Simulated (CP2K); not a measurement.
# KBr (SMILES [K][Br]) at SOS-MP2/ccGRB-Q (density fitting, core potential, minimax 0, ngrids 4, quadrature points 10)

Aim: the energy change on altering one bond length of KBr at SOS-MP2/ccGRB-Q (density fitting, core potential, minimax 0, ngrids 4, quadrature points 10), from 2 runs. 

Program for the calculation: CP2K 2026.2.

1 further run of the same task is left out (set aside as unsound or not needed).

### Step 1. The molecule

KBr: 2 atoms, total charge 0, spin state singlet. As SMILES, `[K][Br]`. Geometry: relaxed at PBE0-D4/def2-TZVP.

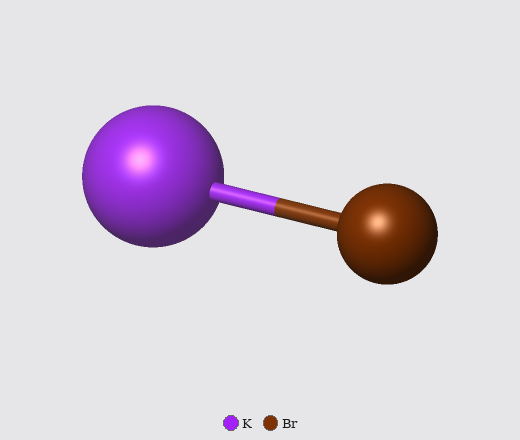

Viewed from a chosen angle; potassium purple, bromine brown.

### Step 2. A single-point energy at SOS-MP2/ccGRB-Q (density fitting, core potential, minimax 0, ngrids 4, quadrature points 10)

molecule.xyz reads:

```xyz
2

K      1.227000    -0.459700     0.613400
Br    -1.197500     0.399500    -0.609300
```

mol.inp reads:

```
&GLOBAL
  PROJECT mol
  RUN_TYPE ENERGY
  PRINT_LEVEL MEDIUM
&END GLOBAL

&FORCE_EVAL
  METHOD QS
  &DFT
    BASIS_SET_FILE_NAME BASIS_ccGRB_UZH
    POTENTIAL_FILE_NAME POTENTIAL_UZH
    AUTO_BASIS RI_AUX MEDIUM
    SORT_BASIS EXP
    CHARGE 0
    MULTIPLICITY 1
    &QS
      METHOD GPW
      EPS_DEFAULT 1.0E-10
    &END QS
    &MGRID
      CUTOFF 320
      REL_CUTOFF 50
      NGRIDS 4
    &END MGRID
    &POISSON
      PERIODIC NONE
      POISSON_SOLVER WAVELET
    &END POISSON
    &SCF
      SCF_GUESS ATOMIC
      EPS_SCF 1.0E-07
      MAX_SCF 40
      &OT ON
        MINIMIZER DIIS
        PRECONDITIONER FULL_SINGLE_INVERSE
      &END OT
      &OUTER_SCF
        EPS_SCF 1.0E-07
        MAX_SCF 8
      &END OUTER_SCF
    &END SCF
    &XC
      &XC_FUNCTIONAL NONE
      &END XC_FUNCTIONAL
      &HF
        FRACTION 1
        &SCREENING
          EPS_SCHWARZ 1.0E-09
          SCREEN_ON_INITIAL_P F
        &END SCREENING
        &INTERACTION_POTENTIAL
          POTENTIAL_TYPE COULOMB
        &END INTERACTION_POTENTIAL
        &MEMORY
          MAX_MEMORY 1050
        &END MEMORY
      &END HF
      &WF_CORRELATION
        &RI_SOS_MP2
          QUADRATURE_POINTS 10
        &END RI_SOS_MP2
        SCALE_S 1.3
        MEMORY 900
        &INTEGRALS
          ERI_METHOD OS
        &END INTEGRALS
        &LOW_SCALING
        &END LOW_SCALING
      &END WF_CORRELATION
    &END XC
    &PRINT
      &MOMENTS
        PERIODIC F
        REFERENCE COM
        MAX_MOMENT 1
      &END MOMENTS
      &MO_CUBES
        NLUMO 3
        NHOMO -1
        WRITE_CUBE F
      &END MO_CUBES
      &HIRSHFELD OFF
      &END HIRSHFELD
    &END PRINT
  &END DFT
  &SUBSYS
    &CELL
      ABC [angstrom] 11.8 11.8 11.8
      PERIODIC NONE
    &END CELL
    &TOPOLOGY
      COORD_FILE_NAME molecule.xyz
      COORD_FILE_FORMAT XYZ
      &CENTER_COORDINATES
      &END CENTER_COORDINATES
    &END TOPOLOGY
    &KIND K
      BASIS_SET ccGRB-Q-q9
      POTENTIAL GTH-PBE0-q9
    &END KIND
    &KIND Br
      BASIS_SET ccGRB-Q-q7
      POTENTIAL GTH-PBE0-q7
    &END KIND
  &END SUBSYS
&END FORCE_EVAL
```

Run with:

```bash
$ OMP_NUM_THREADS=1 cp2k.psmp mol.inp > mol.out
```

Log:

```text
CP2K| version string:                                       CP2K version 2026.2
[...]
 GLOBAL| Method name                                                        CP2K
[...]
 GLOBAL| Run type                                                         ENERGY
[...]
 DFT| Spin restricted Kohn-Sham (RKS) calculation                            RKS
 DFT| Multiplicity                                                             1
[...]
 DFT| Charge                                                                   0
[...]
 QS| Method:                                                                 GPW
[...]
 QS| Density cutoff [a.u.]:                                                160.0
[...]
 QS| Relative density cutoff [a.u.]:                                        25.0
[...]
                             - Atoms:                                          2
[...]
                             - Spherical basis functions:                    109
[...]
 Number of electrons:                                                         16
[...]
     1 OT DIIS     0.80E-01   45.1     0.14405305       -40.1830006499 -4.02E+01
[...]
    30 OT DIIS     0.80E-01    0.9     0.00000008       -41.2454839167 -1.79E-12
  *** SCF run converged in    30 steps ***
[...]
  Overlap energy of the core charge distribution:               0.00000000000000
  Self energy of the core charge distribution:                -86.48375828602825
  Core Hamiltonian energy:                                     20.00153232376083
  Hartree energy:                                              31.74593602089207
  Exchange-correlation energy:                                  0.00000000000000
  Hartree-Fock Exchange energy:                                -6.50919397531614
  Total energy:                                               -41.24548391669148
[...]
                     Mulliken Population Analysis
 #  Atom  Element  Kind  Atomic population                           Net charge
       1     K        1          8.119967                              0.880033
       2     Br       2          7.880033                             -0.880033
 # Total charge                             16.000000                 -0.000000
[...]
  Dipole moment [Debye]
    X=  0.9440715E+01 Y= -0.3345621E+01 Z=  0.4761045E+01  Total=     11.0899881
[...]
 HOMO - LUMO gap [eV] :    8.725105
[...]
 ENERGY| Total FORCE_EVAL ( QS ) energy [hartree]            -41.658241020813705
[...]
```

Run time: 77 s. Hardware: 1 thread of Arm Neoverse V1, shared host; peak memory 0.9 GiB.

### Step 3. The distorted shape

molecule.xyz reads:

```xyz
2

K      1.241553    -0.467821     0.625585
Br    -1.220200     0.422822    -0.619730
```

molecule.inp reads:

```
&FORCE_EVAL
   METHOD QS
   &DFT
      BASIS_SET_FILE_NAME BASIS_ccGRB_UZH
      POTENTIAL_FILE_NAME POTENTIAL_UZH
      AUTO_BASIS RI_AUX MEDIUM
      SORT_BASIS EXP
      &QS
         METHOD GPW
         EPS_DEFAULT 1.0E-10
      &END QS
      &MGRID
         CUTOFF 320
         REL_CUTOFF 50
         NGRIDS 4
      &END MGRID
      &POISSON
         PERIODIC NONE
         POISSON_SOLVER WAVELET
      &END POISSON
      &SCF
         SCF_GUESS ATOMIC
         EPS_SCF 1.0E-07
         MAX_SCF 40
         &OT
            MINIMIZER DIIS
            PRECONDITIONER FULL_SINGLE_INVERSE
         &END OT
         &OUTER_SCF
            EPS_SCF 1.0E-07
            MAX_SCF 8
         &END OUTER_SCF
      &END SCF
      &XC
         &XC_FUNCTIONAL NONE
         &END XC_FUNCTIONAL
         &HF
            FRACTION 1
            &SCREENING
               EPS_SCHWARZ 1.0E-09
            &END SCREENING
            &MEMORY
               MAX_MEMORY 1050
            &END MEMORY
         &END HF
         &WF_CORRELATION
            &RI_SOS_MP2
               QUADRATURE_POINTS 10
            &END RI_SOS_MP2
            SCALE_S 1.3
            MEMORY 900
            &INTEGRALS
               ERI_METHOD OS
            &END INTEGRALS
            &LOW_SCALING
            &END LOW_SCALING
         &END WF_CORRELATION
      &END XC
      &PRINT
         &MOMENTS
            PERIODIC F
            REFERENCE COM
            MAX_MOMENT 1
         &END MOMENTS
         &MO_CUBES
            NLUMO 3
            NHOMO -1
            WRITE_CUBE F
         &END MO_CUBES
         &HIRSHFELD OFF
         &END HIRSHFELD
      &END PRINT
   &END DFT
   &SUBSYS
      &CELL
         ABC 11.9 11.9 11.9
         PERIODIC NONE
      &END CELL
      &TOPOLOGY
         COORD_FILE_NAME molecule.xyz
         COORD_FILE_FORMAT XYZ
         &CENTER_COORDINATES
         &END CENTER_COORDINATES
      &END TOPOLOGY
      &KIND K
         BASIS_SET ccGRB-Q-q9
         POTENTIAL GTH-PBE0-q9
      &END KIND
      &KIND Br
         BASIS_SET ccGRB-Q-q7
         POTENTIAL GTH-PBE0-q7
      &END KIND
   &END SUBSYS
&END FORCE_EVAL

&GLOBAL
   PROJECT_NAME molecule
   RUN_TYPE ENERGY
   PRINT_LEVEL MEDIUM
&END GLOBAL
```

Run with:

```bash
$ OMP_NUM_THREADS=1 cp2k.psmp -i molecule.inp -o molecule.out
```

Log:

```text
CP2K| version string:                                       CP2K version 2026.2
[...]
 GLOBAL| Method name                                                        CP2K
[...]
 GLOBAL| Run type                                                         ENERGY
[...]
 DFT| Spin restricted Kohn-Sham (RKS) calculation                            RKS
 DFT| Multiplicity                                                             1
[...]
 DFT| Charge                                                                   0
[...]
 QS| Method:                                                                 GPW
[...]
 QS| Density cutoff [a.u.]:                                                160.0
[...]
 QS| Relative density cutoff [a.u.]:                                        25.0
[...]
                             - Atoms:                                          2
[...]
                             - Spherical basis functions:                    109
[...]
 Number of electrons:                                                         16
[...]
     1 OT DIIS     0.80E-01   46.1     0.14330043       -40.1661434613 -4.02E+01
[...]
    32 OT DIIS     0.80E-01    1.1     0.00000006       -41.2456787544 -2.40E-12
  *** SCF run converged in    32 steps ***
[...]
  Overlap energy of the core charge distribution:               0.00000000000000
  Self energy of the core charge distribution:                -86.48375828602825
  Core Hamiltonian energy:                                     19.98626824591091
  Hartree energy:                                              31.75721586389324
  Exchange-correlation energy:                                  0.00000000000000
  Hartree-Fock Exchange energy:                                -6.50540457816081
  Total energy:                                               -41.24567875438491
[...]
                     Mulliken Population Analysis
 #  Atom  Element  Kind  Atomic population                           Net charge
       1     K        1          8.113940                              0.886060
       2     Br       2          7.886060                             -0.886060
 # Total charge                             16.000000                  0.000000
[...]
  Dipole moment [Debye]
    X=  0.9627232E+01 Y= -0.3483057E+01 Z=  0.4870078E+01  Total=     11.3372373
[...]
 HOMO - LUMO gap [eV] :    8.636253
[...]
 ENERGY| Total FORCE_EVAL ( QS ) energy [hartree]            -41.658029042004060
[...]
```

It took 88 s on 1 thread of Arm Neoverse V1, shared host; peak memory 1 GiB.

### Step 4. What came out

Level: SOS-MP2/ccGRB-Q (density fitting, core potential, minimax 0, ngrids 4, quadrature points 10).

| quantity | value |
| --- | --- |
| first shape: total energy | -41.65824 Eh |
| first shape: dipole moment (of the density that the program reports) | 11.09 D |
| first shape: HOMO energy (Hartree–Fock orbitals) | -8.42 eV |
| first shape: LUMO energy (Hartree–Fock orbitals) | 0.30 eV |
| first shape: HOMO–LUMO gap (Hartree–Fock orbitals) | 8.73 eV |
| first shape: correlation energy | -412.8 mEh |
| distorted shape: total energy | -41.65803 Eh |
| distorted shape: dipole moment (of the density that the program reports) | 11.34 D |
| distorted shape: HOMO energy (Hartree–Fock orbitals) | -8.36 eV |
| distorted shape: LUMO energy (Hartree–Fock orbitals) | 0.27 eV |
| distorted shape: HOMO–LUMO gap (Hartree–Fock orbitals) | 8.64 eV |
| distorted shape: correlation energy | -412.4 mEh |
| energy change with the K1–Br2 bond stretched from 2.848 to 2.899 Å | 0.006 eV |

What this shows: With the K1–Br2 bond stretched from 2.848 to 2.899 Å the energy rises by 0.01 eV (0.1 kcal/mol). The first shape isn't relaxed at this level, so the change isn't measured from a minimum.
